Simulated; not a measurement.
# Geometry relaxation of C12H27N (part 1 of 4)

The run: geometry relaxation of C12H27N (disordered cell, 40 atoms in the cell). Method and program: DFT r2SCAN-D3(BJ), scalar-relativistic, plane waves, PAW, no spin polarisation.

It belongs to a series of runs on one base structure; here: start relaxed. Figures and captions count atoms from 1; the log counts them from 0 in places.

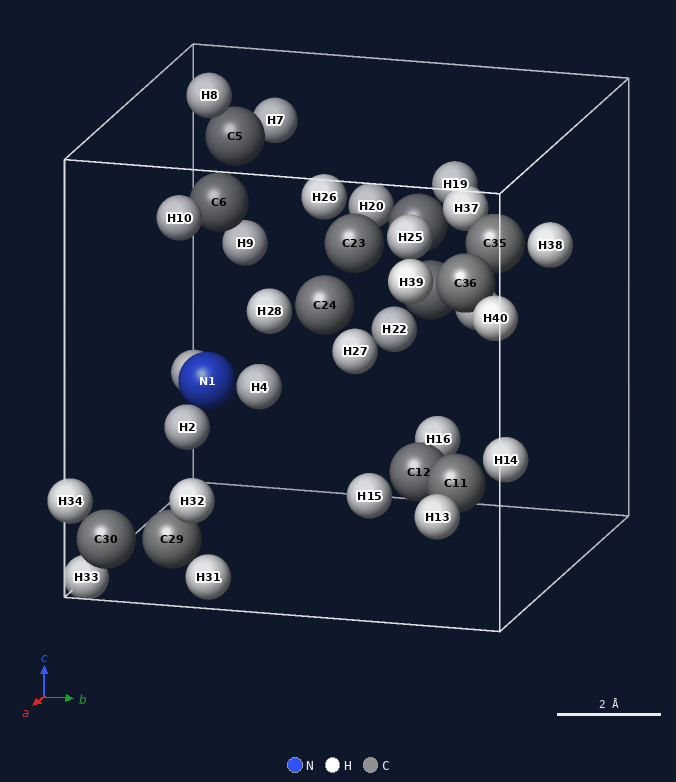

Fig. 1: The input geometry (spheres-only view of the cell of the calculation, seen slightly off an axis; atoms are numbered from 1 in the order of the input).

**Results in brief**

```csv
quantity,value
outcome,converged
electrons treated,80
free energy,−3836.5231 eV
Fermi energy,−1.440 eV
final volume,690.30 Å³
largest force (length of the vector) at the end,0.047 eV/Å
hardware,"1 thread of Intel Xeon (Sapphire Rapids), 16 GiB of memory available, shared host"
wall time,5 min
peak memory,1.4 GiB
```

Notes on the run: the dispersion correction has no parameters fitted for this combination and takes those fitted for r2SCAN with other terms. The input asks for low accuracy. The k-point mesh may be coarse for a cell of this size, so the results may not be converged.

**Input**
```yaml
accuracy: low
crystal:
  lattice:
    - [8.837836, 0.0, 0.0]
    - [0.0, 8.837836, 0.0]
    - [0.0, 0.0, 8.837836]
  atoms:
    - { symbol: "N", position: [0.2795446, 0.1147817, 0.3135988] }
    - { symbol: H, position: [0.3447958, 0.087756, 0.2227781] }
    - { symbol: H, position: [0.1818063, 0.0551868, 0.3021012] }
    - { symbol: H, position: [0.2514491, 0.2256799, 0.301403] }
    - { symbol: C, position: [0.0435194, 0.1090915, 0.8095631] }
    - { symbol: C, position: [0.1094343, 0.0915889, 0.674785] }
    - { symbol: H, position: [-0.0629113, 0.1689464, 0.8220485] }
    - { symbol: H, position: [0.0936403, 0.0641889, 0.9122161] }
    - { symbol: H, position: [0.0593134, 0.1364915, 0.572132] }
    - { symbol: H, position: [0.215865, 0.031734, 0.6622996] }
    - { symbol: C, position: [0.6933871, 0.8079995, 0.2424897] }
    - { symbol: C, position: [0.5939977, 0.6946192, 0.2333834] }
    - { symbol: H, position: [0.8063025, 0.7987674, 0.1952576] }
    - { symbol: H, position: [0.6653781, 0.9140901, 0.2975011] }
    - { symbol: H, position: [0.6220067, 0.5885286, 0.178372] }
    - { symbol: H, position: [0.4810824, 0.7038513, 0.2806155] }
    - { symbol: C, position: [0.0613309, 0.5351904, 0.6484049] }
    - { symbol: C, position: [0.112224, 0.5787953, 0.5130359] }
    - { symbol: H, position: [0.0470929, 0.6148416, 0.7407031] }
    - { symbol: H, position: [0.0320919, 0.4182884, 0.6717498] }
    - { symbol: H, position: [0.141463, 0.6956973, 0.489691] }
    - { symbol: H, position: [0.126462, 0.4991441, 0.4207377] }
    - { symbol: C, position: [0.5519606, 0.5331616, 0.7320743] }
    - { symbol: C, position: [0.6173686, 0.4847516, 0.6048166] }
    - { symbol: H, position: [0.5161354, 0.6497444, 0.7458944] }
    - { symbol: H, position: [0.5319091, 0.4579346, 0.826968] }
    - { symbol: H, position: [0.6374202, 0.5599787, 0.5099229] }
    - { symbol: H, position: [0.6531939, 0.3681689, 0.5909965] }
    - { symbol: C, position: [0.9332008, 0.2272051, 0.1335642] }
    - { symbol: C, position: [0.9346715, 0.0766197, 0.1218108] }
    - { symbol: H, position: [0.8939833, 0.2987016, 0.0418243] }
    - { symbol: H, position: [0.971162, 0.2843508, 0.2353449] }
    - { symbol: H, position: [0.8967103, 0.0194741, 0.0200301] }
    - { symbol: H, position: [0.973889, 0.0051232, 0.2135508] }
    - { symbol: C, position: [0.6951963, 0.8992056, 0.7981657] }
    - { symbol: C, position: [0.8326739, 0.8717403, 0.7419355] }
    - { symbol: H, position: [0.6300313, 0.8119473, 0.8547828] }
    - { symbol: H, position: [0.642917, 1.009927, 0.7895851] }
    - { symbol: H, position: [0.8849532, 0.7610189, 0.7505162] }
    - { symbol: H, position: [0.8978389, 0.9589986, 0.6853185] }
basis:
  ecutwfc: 500.0
kpoints:
  mp_grid: { grid: [1, 1, 1] }
hamiltonian:
  xc: r2scan
  dispersion: d3bj
scf:
  occupations: { method: fermi_dirac, width: 0.02 }
  lower_state_search: "off"
relax:
  f_tol: 0.3
  max_steps: 15
  adjacent_minimum: "off"
```

Launched with:
```bash
dft run input.yaml --threads 1 --pin off --max-ram 3072MiB --backend cpu --events-out ev --progress --plain --runs-dir out
```

**Log**
```
Warning: the engine holds no damping parameters fitted to this dispersion correction and functional, so the run takes those fitted to r2scan beside the three-body term, which d3bj leaves out (hamiltonian.dispersion, under Limitations)
settings of this run that can trade accuracy for cost: accuracy: low. Do not mix this run's numbers with those of runs without the same settings; the input reference describes each key
Engine: dft, x86_64-unknown-linux-gnu
Pseudopotentials: kind: paw
Pseudopotential: N, paw, valence charge 5, recommended cutoff 500 eV (meta_gga), N.paw
Pseudopotential: H, paw, valence charge 1, recommended cutoff 500 eV (meta_gga), H.paw
Pseudopotential: C, paw, valence charge 4, recommended cutoff 500 eV (meta_gga), C.paw
Functional definition: r2SCAN
  parameter k0 = 0.174
  parameter k1 = 0.065
  parameter a1 = 4.9479
  exchange = r2scan_x(k0 = k0, k1 = k1, a1 = a1)
  correlation = r2scan_c
Crystal: 40 atoms, lattice volume = 690.300 Å³
Basis set: ecut = 500 eV, 17461 PW (Γ), exchange–correlation on 216×216×216 points (27 copies of the dense FFT grid, shifted against one another)
Bands: 80, of which v1, the nominal top of the filled ones, is band 40 counted from 1 (39 counted from 0)
Symmetry: 1 space group operations
Space group: P1 (ITA 1), of the structure as read, at distance tolerance 8.8e-5 Å
k-points: 1
Non-local potential: N, projectors of the file, l = 0: 2, l = 1: 2, l = 2: 1
Non-local potential: H, projectors of the file, l = 0: 2, l = 1: 1
Non-local potential: C, projectors of the file, l = 0: 2, l = 1: 2, l = 2: 1
PAW form: soft (Blöchl's): semilocal exchange-correlation on the pseudo side does not see the compensation charge
PAW frozen core: N, regenerated for the run's functional (the file was generated under x = pbe(κ = 0.804, μ = 0.2195149727645171), c = pbe(β = 0.06672455060314922))
PAW frozen core: C, regenerated for the run's functional (the file was generated under x = pbe(κ = 0.804, μ = 0.2195149727645171), c = pbe(β = 0.06672455060314922))
PAW one-centre angular grid: N, 302 points (default); XC on 160 Gauss nodes
PAW one-centre angular grid: H, 302 points (default); XC on 160 Gauss nodes
PAW one-centre angular grid: C, 302 points (default); XC on 239 of its mesh's 2573 points in the sphere
Initial density: superposition of atomic densities (neutral atoms: chi_scale 0, normalization atom), corrected by the library's trained network
Initial wavefunctions: pseudopotential atomic-orbital guess
Functional: x = r2scan, c = r2scan; τ floored in thin density (d = 2e-4 eV/Å³)
SCF iter   1: F=-3835.492495 eV  HF=-3836.207016 eV  |F-HF|=7.15e-1  |Δ(HF+E_count)|=         —  Δρ=3.79e-3  dr2=1.01e-1  dr2_τ=2.83e0  ethr=1.77e-3  ⟨swp⟩=6.0  Hψ=380  notcnv=0  defer=13
preconditioner: auto → Resta (q_TF=auto, 1.905 Å⁻¹)  ε∞=1.8  [insulator: Δε(μ)=4.870 eV  Ē_g=14.450 eV  σ=0.020 eV  W_gap=1.00  n_scr=80 (ndim 8)  ℏωp=12.6 eV  f_vac=0.423  D(μ)=0.00/eV (n_scr^D=0)  ε∞_Penn≈1.8]
SCF iter   2: F=-3835.540359 eV  HF=-3835.522935 eV  |F-HF|=1.74e-2  |Δ(HF+E_count)|=   6.84e-1  Δρ=2.53e-3  dr2=3.15e-2  dr2_τ=8.93e-4  ethr=1.26e-4  ⟨swp⟩=3.0  Hψ=149  notcnv=0  defer=33
SCF iter   3: F=-3835.541678 eV  HF=-3835.544418 eV  |F-HF|=2.74e-3  |Δ(HF+E_count)|=   2.15e-2  Δρ=1.01e-3  dr2=9.08e-3  dr2_τ=1.30e-3  ethr=3.94e-5  ⟨swp⟩=4.0  Hψ=104  notcnv=0
automatic band count: iteration 3 solves 47 bands in place of 80: the levels show a gap, and the empty bands left out lie too high to hold charge; the band table lists the bands solved (type scf.n_extra_bands for more)
SCF iter   4: F=-3835.545590 eV  HF=-3835.544572 eV  |F-HF|=1.02e-3  |Δ(HF+E_count)|=   1.54e-4  Δρ=3.23e-4  dr2=7.63e-4  dr2_τ=5.43e-5  ethr=1.14e-5  ⟨swp⟩=2.0  Hψ=94  notcnv=0
SCF iter   5: F=-3835.545760 eV  HF=-3835.545408 eV  |F-HF|=3.52e-4  |Δ(HF+E_count)|=   8.36e-4  Δρ=1.52e-4  dr2=2.44e-4  dr2_τ=2.45e-5  ethr=9.54e-7  ⟨swp⟩=2.0  Hψ=93  notcnv=0
SCF iter   6: F=-3835.545872 eV  HF=-3835.545827 eV  |F-HF|=4.48e-5  |Δ(HF+E_count)|=   4.19e-4  Δρ=5.69e-5  dr2=2.63e-5  dr2_τ=2.99e-6  ethr=3.05e-7  ⟨swp⟩=2.0  Hψ=93  notcnv=0
SCF iter   7: F=-3835.545881 eV  HF=-3835.545872 eV  |F-HF|=9.39e-6  |Δ(HF+E_count)|=   4.53e-5  Δρ=2.22e-5  dr2=3.55e-6  dr2_τ=3.71e-7  ethr=3.29e-8  ⟨swp⟩=4.0  Hψ=158  notcnv=0
SCF 1 converged in 7 iterations: F = -3835.545881 eV  dr2 = 3.55e-6
  greatest PAW one-centre occupation: 0.806 electrons in one spin orbital (limit 2), on the N atom at site 0 (counted from 0), in its partial waves of l = 0
relax step   1: F+E_penalty+E_count = -3835.54588145 eV  Δ(F+E_penalty+E_count) = +0.000e0 eV  max|allowed force component| = 1.017e0 eV/Å  Δτ_max = 0.0000 Å  (7 SCF iters, dr2 threshold 1.00e-4 eV, accepted)
Initial density: handed on by an earlier stage of this run
Initial wavefunctions: those handed on with the density
iter 1 solved again at ethr=1.26e-3 eV; its pass at ethr=3.10e-3 eV (dr2=1.01e0 eV) is discarded
SCF iter   1: F=-3835.558170 eV  HF=-3835.967406 eV  |F-HF|=4.09e-1  |Δ(HF+E_count)|=         —  Δρ=1.64e-2  dr2=1.03e0  dr2_τ=9.70e-1  ethr=1.26e-3  ⟨swp⟩=1.0  Hψ=220  notcnv=0  defer=1
automatic band count: iteration 1 solves 46 bands in place of 80: the levels show a gap, and the empty bands left out lie too high to hold charge; the band table lists the bands solved (type scf.n_extra_bands for more)
preconditioner: auto → Resta (q_TF=auto, 1.905 Å⁻¹)  ε∞=2.2  [insulator: Δε(μ)=5.046 eV  Ē_g=11.379 eV  σ=0.020 eV  W_gap=1.00  n_scr=80 (ndim 8)  ℏωp=12.6 eV  f_vac=0.426  D(μ)=0.00/eV (n_scr^D=0)  ε∞_Penn≈2.2  vacuum switching on, ρ_ref=9.4e-3 e/Å³]
SCF iter   2: F=-3835.835953 eV  HF=-3835.827998 eV  |F-HF|=7.96e-3  |Δ(HF+E_count)|=   1.39e-1  Δρ=7.42e-3  dr2=1.49e-1  dr2_τ=8.33e-3  ethr=1.26e-3  ⟨swp⟩=4.0  Hψ=95  notcnv=0  defer=1
SCF iter   3: F=-3835.846451 eV  HF=-3835.853610 eV  |F-HF|=7.16e-3  |Δ(HF+E_count)|=   2.56e-2  Δρ=2.08e-3  dr2=2.13e-2  dr2_τ=2.80e-3  ethr=1.86e-4  ⟨swp⟩=4.0  Hψ=95  notcnv=0  defer=2
SCF iter   4: F=-3835.854036 eV  HF=-3835.854406 eV  |F-HF|=3.70e-4  |Δ(HF+E_count)|=   7.96e-4  Δρ=6.81e-4  dr2=2.47e-3  dr2_τ=4.66e-4  ethr=2.66e-5  ⟨swp⟩=5.0  Hψ=105  notcnv=0  defer=1
SCF iter   5: F=-3835.854894 eV  HF=-3835.854894 eV  |F-HF|=1.24e-8  |Δ(HF+E_count)|=   4.88e-4  Δρ=1.64e-4  dr2=1.98e-4  dr2_τ=5.14e-6  ethr=3.09e-6  ⟨swp⟩=2.0  Hψ=88  notcnv=0  defer=1
SCF iter   6: F=-3835.854977 eV  HF=-3835.854976 eV  |F-HF|=1.33e-6  |Δ(HF+E_count)|=   8.20e-5  Δρ=3.90e-5  dr2=1.22e-5  dr2_τ=1.33e-6  ethr=2.47e-7  ⟨swp⟩=2.0  Hψ=87  notcnv=0  defer=1
SCF iter   7: F=-3835.855265 eV  HF=-3835.855265 eV  |F-HF|=6.98e-8  |Δ(HF+E_count)|=   2.90e-4  Δρ=1.41e-5  dr2=1.60e-6  dr2_τ=2.12e-7  ethr=1.52e-8  ⟨swp⟩=2.0  Hψ=86  notcnv=0  defer=1
SCF iter   8: F=-3835.855266 eV  HF=-3835.855266 eV  |F-HF|=9.25e-8  |Δ(HF+E_count)|=   7.14e-7  Δρ=4.47e-6  dr2=1.33e-7  dr2_τ=2.39e-8  ethr=2.00e-9  ⟨swp⟩=2.0  Hψ=81  notcnv=0  defer=1
SCF iter   9: F=-3835.855266 eV  HF=-3835.855266 eV  |F-HF|=1.22e-8  |Δ(HF+E_count)|=   1.35e-7  Δρ=1.39e-6  dr2=1.29e-8  dr2_τ=2.35e-9  ethr=1.25e-10  ⟨swp⟩=5.0  Hψ=171  notcnv=0
SCF 2 converged in 9 iterations: F = -3835.855266 eV  dr2 = 1.29e-8
  greatest PAW one-centre occupation: 0.807 electrons in one spin orbital (limit 2), on the N atom at site 0 (counted from 0), in its partial waves of l = 0
[...]
relax step   2: F+E_penalty+E_count = -3835.85526598 eV  Δ(F+E_penalty+E_count) = -3.094e-1 eV  max|allowed force component| = 6.278e-1 eV/Å  Δτ_max = 0.1946 Å  (9 SCF iters, accepted)
automatic band count: iteration 1 solves 46 bands in place of 80: the levels show a gap, and the empty bands left out lie too high to hold charge; the band table lists the bands solved (type scf.n_extra_bands for more)
preconditioner: auto → Resta (q_TF=auto, 1.905 Å⁻¹)  ε∞=2.2  [insulator: Δε(μ)=5.201 eV  Ē_g=11.349 eV  σ=0.020 eV  W_gap=1.00  n_scr=80 (ndim 8)  ℏωp=12.6 eV  f_vac=0.417  D(μ)=0.00/eV (n_scr^D=0)  ε∞_Penn≈2.2  vacuum switching on, ρ_ref=9.3e-3 e/Å³]
relax step   3: F+E_penalty+E_count = -3836.14200890 eV  Δ(F+E_penalty+E_count) = -2.867e-1 eV  max|allowed force component| = 3.732e-1 eV/Å  Δτ_max = 0.1916 Å  (9 SCF iters, accepted)
automatic band count: iteration 1 solves 47 bands in place of 80: the levels show a gap, and the empty bands left out lie too high to hold charge; the band table lists the bands solved (type scf.n_extra_bands for more)
preconditioner: auto → Resta (q_TF=auto, 1.905 Å⁻¹)  ε∞=2.2  [insulator: Δε(μ)=5.289 eV  Ē_g=11.415 eV  σ=0.020 eV  W_gap=1.00  n_scr=80 (ndim 8)  ℏωp=12.6 eV  f_vac=0.411  D(μ)=0.00/eV (n_scr^D=0)  ε∞_Penn≈2.2  vacuum switching on, ρ_ref=9.4e-3 e/Å³]
  greatest PAW one-centre occupation: 0.808 electrons in one spin orbital (limit 2), on the N atom at site 0 (counted from 0), in its partial waves of l = 0
relax step   4: F+E_penalty+E_count = -3836.25067198 eV  Δ(F+E_penalty+E_count) = -1.087e-1 eV  max|allowed force component| = 3.456e-1 eV/Å  Δτ_max = 0.2000 Å  (9 SCF iters, accepted)
automatic band count: iteration 1 solves 47 bands in place of 80: the levels show a gap, and the empty bands left out lie too high to hold charge; the band table lists the bands solved (type scf.n_extra_bands for more)
preconditioner: auto → Resta (q_TF=auto, 1.905 Å⁻¹)  ε∞=2.2  [insulator: Δε(μ)=5.321 eV  Ē_g=11.404 eV  σ=0.020 eV  W_gap=1.00  n_scr=80 (ndim 8)  ℏωp=12.6 eV  f_vac=0.405  D(μ)=0.00/eV (n_scr^D=0)  ε∞_Penn≈2.2  vacuum switching on, ρ_ref=9.4e-3 e/Å³]
relax step   5: F+E_penalty+E_count = -3836.31998648 eV  Δ(F+E_penalty+E_count) = -6.931e-2 eV  max|allowed force component| = 3.872e-1 eV/Å  Δτ_max = 0.1913 Å  (9 SCF iters, accepted)
automatic band count: iteration 1 solves 47 bands in place of 80: the levels show a gap, and the empty bands left out lie too high to hold charge; the band table lists the bands solved (type scf.n_extra_bands for more)
preconditioner: auto → Resta (q_TF=auto, 1.905 Å⁻¹)  ε∞=2.2  [insulator: Δε(μ)=5.300 eV  Ē_g=11.403 eV  σ=0.020 eV  W_gap=1.00  n_scr=80 (ndim 8)  ℏωp=12.6 eV  f_vac=0.402  D(μ)=0.00/eV (n_scr^D=0)  ε∞_Penn≈2.2  vacuum switching on, ρ_ref=9.4e-3 e/Å³]
  greatest PAW one-centre occupation: 0.805 electrons in one spin orbital (limit 2), on the N atom at site 0 (counted from 0), in its partial waves of l = 0
relax step   6: F+E_penalty+E_count = -3836.34397407 eV  Δ(F+E_penalty+E_count) = -2.399e-2 eV  max|allowed force component| = 1.007e0 eV/Å  Δτ_max = 0.1950 Å  (6 SCF iters, dr2 threshold 1.00e-4 eV, accepted)
automatic band count: iteration 1 solves 47 bands in place of 80: the levels show a gap, and the empty bands left out lie too high to hold charge; the band table lists the bands solved (type scf.n_extra_bands for more)
preconditioner: auto → Resta (q_TF=auto, 1.905 Å⁻¹)  ε∞=2.2  [insulator: Δε(μ)=5.409 eV  Ē_g=11.424 eV  σ=0.020 eV  W_gap=1.00  n_scr=80 (ndim 8)  ℏωp=12.6 eV  f_vac=0.401  D(μ)=0.00/eV (n_scr^D=0)  ε∞_Penn≈2.2  vacuum switching on, ρ_ref=9.5e-3 e/Å³]
relax step   7: F+E_penalty+E_count = -3836.38081345 eV  Δ(F+E_penalty+E_count) = -3.684e-2 eV  max|allowed force component| = 8.169e-1 eV/Å  Δτ_max = 0.1979 Å  (6 SCF iters, dr2 threshold 1.00e-4 eV, accepted)
automatic band count: iteration 1 solves 47 bands in place of 80: the levels show a gap, and the empty bands left out lie too high to hold charge; the band table lists the bands solved (type scf.n_extra_bands for more)
preconditioner: auto → Resta (q_TF=auto, 1.905 Å⁻¹)  ε∞=2.2  [insulator: Δε(μ)=5.359 eV  Ē_g=11.468 eV  σ=0.020 eV  W_gap=1.00  n_scr=80 (ndim 8)  ℏωp=12.6 eV  f_vac=0.400  D(μ)=0.00/eV (n_scr^D=0)  ε∞_Penn≈2.2  vacuum switching on, ρ_ref=9.5e-3 e/Å³]
relax step   8: F+E_penalty+E_count = -3836.40136472 eV  Δ(F+E_penalty+E_count) = -2.055e-2 eV  max|allowed force component| = 5.521e-1 eV/Å  Δτ_max = 0.2000 Å  (7 SCF iters, dr2 threshold 1.00e-4 eV, accepted)
automatic band count: iteration 1 solves 47 bands in place of 80: the levels show a gap, and the empty bands left out lie too high to hold charge; the band table lists the bands solved (type scf.n_extra_bands for more)
preconditioner: auto → Resta (q_TF=auto, 1.905 Å⁻¹)  ε∞=2.2  [insulator: Δε(μ)=5.318 eV  Ē_g=11.415 eV  σ=0.020 eV  W_gap=1.00  n_scr=80 (ndim 8)  ℏωp=12.6 eV  f_vac=0.397  D(μ)=0.00/eV (n_scr^D=0)  ε∞_Penn≈2.2  vacuum switching on, ρ_ref=9.4e-3 e/Å³]
```
